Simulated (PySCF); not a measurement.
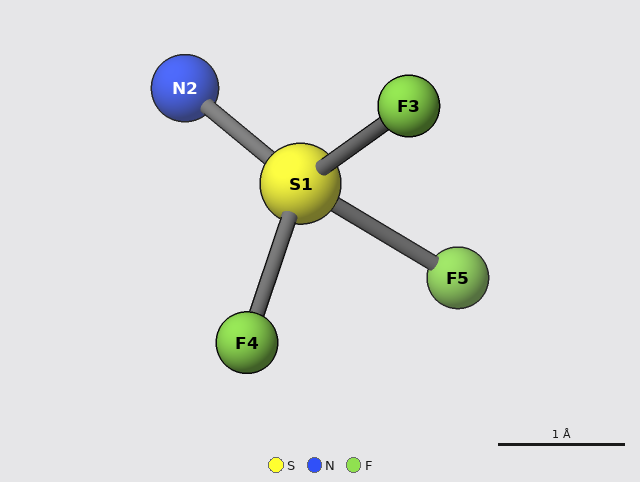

The view is orthographic, and the bar gives the scale. The geometry was computed by an optimisation with PBE0/def2-SVP.

Give an XYZ file in the frame of the picture: x to the right, y up, z towards the viewer, origin at the mean of the atomic positions.

```xyz
5
NSF3
S   -0.15   0.13  -0.13
N   -1.07   0.89  -0.90
F    0.71   0.75   1.06
F   -0.58  -1.14   0.73
F    1.10  -0.62  -0.76
```

The run behind this (5 atoms in its input) took 32 s on 4 threads (processor not recorded).
